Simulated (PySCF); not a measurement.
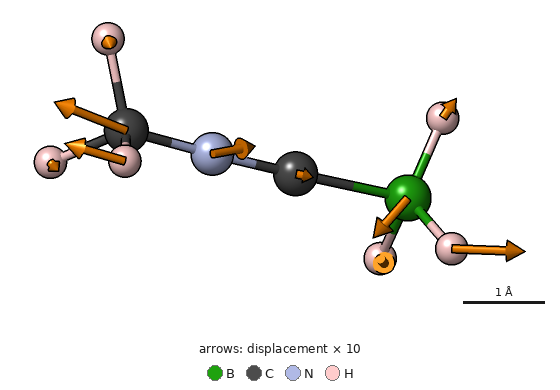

This is a relaxation of C$_{2}$H$_{6}$BN. The starting structure is drawn; orange arrows show the displacements, magnified 10 times. The two geometries are superimposed by the best rigid fit.

A ball-and-stick model, seen at a tilt.

The start comes from GFN2-xTB. Its atoms were then displaced at random by about 0.03 Å.

Method: PySCF, PBE0-D3(BJ)/def2-SVP geometry optimisation, gas phase. 

Q: What happened in the run?

A: The energy falls by 1.136 eV in 7 geometry steps. The largest move after the best rigid fit is that of a C atom, 0.11 Å. By element the largest moves are C 0.11 Å, H 0.09 Å, N 0.07 Å, B 0.07 Å. Among the contacts that change: C–N 1.235 → 1.405 Å, B–H 1.136 → 1.224 Å, C–H 1.163 → 1.100 Å, B–H 1.164 → 1.224 Å. Among the angles between lasting bonds that change: H–B–H 120.9° → 112.5°, H–C–H 101.6° → 108.9°, N–C–H 115.4° → 110.0°. Cost: 12 s on 1 thread of Arm Neoverse V2, with other jobs on the host.
